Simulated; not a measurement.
CH5N2: several calculations on one system

Part 1: Relaxation

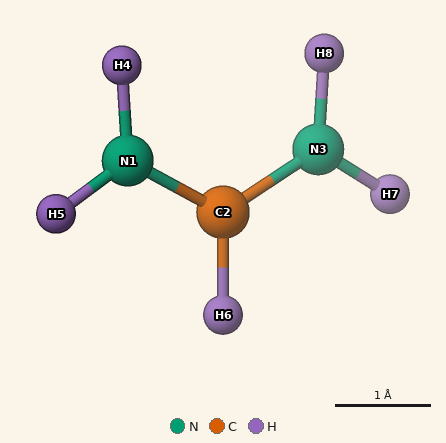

Starting structure of CH5N2 (charge +1). The picture is a ball-and-stick view, seen from a free direction.

The run was meant to prepare an end point of a later path (torsion) calculation, from a guessed geometry; whether the relaxed structure still is that end point isn't judged here.

These are results of RKS PBE0-D4/def2-SVP, not measurements.

Input file:
```yaml
crystal:
  periodic: [false, false, false]
  atoms:
    - { symbol: "N", position_ang: [-0.52566, 0.78758, -0.67783] }
    - { symbol: C, position_ang: [-0.03299, 0.21618, 0.38392] }
    - { symbol: "N", position_ang: [0.55018, -0.94845, 0.39213] }
    - { symbol: H, position_ang: [-0.48364, 0.34675, -1.58978] }
    - { symbol: H, position_ang: [-0.96919, 1.69464, -0.62891] }
    - { symbol: H, position_ang: [-0.11399, 0.74798, 1.32836] }
    - { symbol: H, position_ang: [0.9164, -1.34759, 1.2456] }
    - { symbol: H, position_ang: [0.65888, -1.49708, -0.45349] }
total_charge: 1
basis:
  gaussian: { orbitals: def2-SVP }
hamiltonian:
  xc: pbe0
  dispersion: d4
relax:
  f_tol: 0.015
  max_steps: 40
```

Run as
```bash
dft run input.yaml --threads 1 --pin off --max-ram 2048MiB --backend cpu --events-out ev --progress --plain --runs-dir out
```

Q: Predict the outcome.

A: The largest moves after the best rigid fit, 0.048 Å, are those of H4 and H8. Largest moves by element: H 0.048 Å, C 0.017 Å, N 0.013 Å. Among the contacts that change: C2–H6 1.087 → 1.096 Å, C2–N3 1.303 → 1.308 Å. After 4 geometry steps the energy has fallen by 0.011 eV. Largest force component: 0.29 eV/Å at the start, 0.00094 eV/Å at the end.

Final geometry:

```xyz
8

N    -0.5305    0.7929   -0.6888
C    -0.0317    0.2077    0.3689
N     0.5560   -0.9603    0.3915
H    -0.5054    0.3792   -1.6179
H    -0.9695    1.7050   -0.6043
H    -0.1133    0.7438    1.3211
H     0.9126   -1.3318    1.2671
H     0.6818   -1.5365   -0.4375
```

Part 2: Relaxation

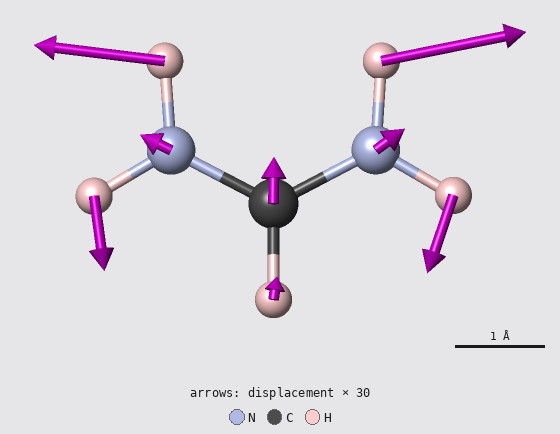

A relaxation of CH₅N₂ (charge +1). The starting structure is drawn; purple arrows show the displacements, 30 times their true length. The two geometries are superimposed by the best rigid fit.

Style: ball-and-stick. Shown face on.

The run was meant to prepare an end point of a later path (torsion) calculation, from a guessed geometry; whether the relaxed structure still is that end point isn't judged here.

Level of theory: RKS PBE0-D4/def2-SVP.

Input
```yaml
crystal:
  periodic: [false, false, false]
  atoms:
    - { symbol: "N", position_ang: [-0.52566, 0.78758, -0.67783] }
    - { symbol: C, position_ang: [-0.03299, 0.21618, 0.38392] }
    - { symbol: "N", position_ang: [-0.05773, 0.73314, 1.57919] }
    - { symbol: H, position_ang: [-0.48364, 0.34675, -1.58978] }
    - { symbol: H, position_ang: [-0.96919, 1.69464, -0.62891] }
    - { symbol: H, position_ang: [0.43074, -0.75952, 0.26431] }
    - { symbol: H, position_ang: [0.33961, 0.24671, 2.37124] }
    - { symbol: H, position_ang: [-0.47471, 1.63932, 1.76042] }
total_charge: 1
basis:
  gaussian: { orbitals: def2-SVP }
hamiltonian:
  xc: pbe0
  dispersion: d4
relax:
  f_tol: 0.015
  max_steps: 40
```

Launched with:
```bash
dft run input.yaml --threads 1 --pin off --max-ram 2048MiB --backend cpu --events-out ev --progress --plain --runs-dir out
```

Atoms of which element are displaced furthest, and by how much?

Answer. Hydrogen: up to 0.056 Å, against 0.018 Å for carbon.

Describe the change and its energy.

Answer. After 4 geometry steps the energy has fallen by 0.013 eV. The largest force component goes from 0.3 to 0.0023 eV/Å. H5 moves most after the best rigid fit: 0.056 Å. Largest moves by element: H 0.056 Å, C 0.018 Å, N 0.014 Å. Near-neighbour distances that change, for instance: C2–H6 1.087 → 1.096 Å, C2–N3 1.303 → 1.308 Å.

Part 3: Path

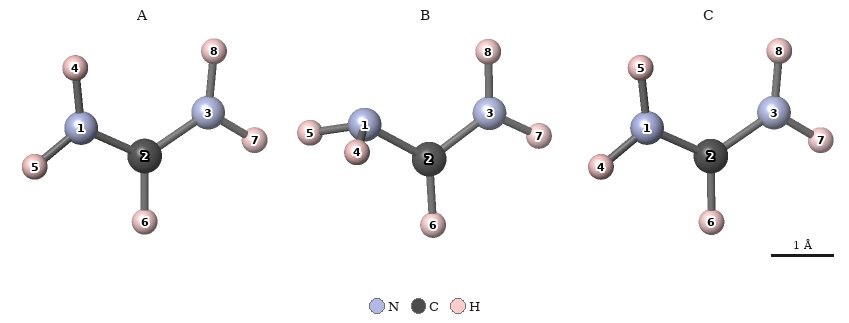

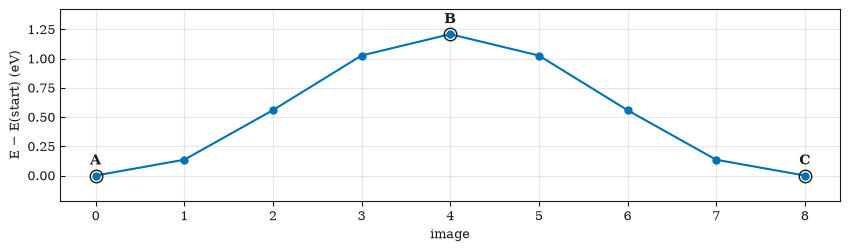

A nudged-elastic-band calculation for CH₅N₂ (charge +1). Images are numbered from 0 (start) to 8 (end). Frames A to C are images 0, 4, 8. The picture is a ball-and-stick view, seen at a tilt.

Level of theory: RKS PBE0-D4/def2-SVP.

Input
```yaml
crystal:
  periodic: [false, false, false]
  atoms:
    - { symbol: "N", position_ang: [-0.530497, 0.792859, -0.688787] }
    - { symbol: C, position_ang: [-0.031661, 0.207671, 0.368854] }
    - { symbol: "N", position_ang: [0.555992, -0.96025, 0.391492] }
    - { symbol: H, position_ang: [-0.50544, 0.379185, -1.617941] }
    - { symbol: H, position_ang: [-0.969474, 1.705011, -0.604275] }
    - { symbol: H, position_ang: [-0.113332, 0.743839, 1.321102] }
    - { symbol: H, position_ang: [0.912613, -1.331837, 1.267054] }
    - { symbol: H, position_ang: [0.681787, -1.536468, -0.4375] }
total_charge: 1
basis:
  gaussian: { orbitals: def2-SVP }
hamiltonian:
  xc: pbe0
  dispersion: d4
neb:
  order_check: false
  images: 7
  f_tol: 0.05
  max_iterations: 60
  initial_path: idpp
  final_atoms:
    - { symbol: "N", position_ang: [-0.53051821, 0.79289613, -0.68879127] }
    - { symbol: C, position_ang: [-0.03165815, 0.20764075, 0.36880723] }
    - { symbol: "N", position_ang: [0.55600624, -0.96027735, 0.39151506] }
    - { symbol: H, position_ang: [-0.96946525, 1.7050562, -0.60424391] }
    - { symbol: H, position_ang: [-0.50548799, 0.37924536, -1.61795343] }
    - { symbol: H, position_ang: [-0.1133188, 0.74379877, 1.32104278] }
    - { symbol: H, position_ang: [0.91263242, -1.3318353, 1.26708474] }
    - { symbol: H, position_ang: [0.68179773, -1.53651455, -0.43746221] }
```

Run as
```bash
dft run input.yaml --threads 1 --pin off --max-ram 2048MiB --backend cpu --events-out ev --progress --plain --runs-dir out
```

Read off the barrier and say what moves.

The two ends have the same energy, and the highest point, image 4, lies 1.21 eV above the start. The motion is a rotation about the N1–C2 bond by about 180°. No bond forms or breaks between the ends. Among the angles between lasting bonds that change up to the highest image: C2–N1–H4 123.2° → 111.2°, H4–N1–H5 116.9° → 105.9°. The band is converged. At the top, the vibrational analysis gives one imaginary mode (647i cm⁻¹), as a transition state must have.

Wall times: PBE0-D4/def2-SVP relaxation (2 runs, 8 atoms), 8.2 s each; PBE0-D4/def2-SVP vibrational analysis, 47 s; PBE0-D4/def2-SVP path search (8 atoms), 73 s. They ran on one thread of Arm Neoverse V2. The times give a sense of scale, and aren't a controlled comparison. The hosts were shared with other jobs. The program was a development build.
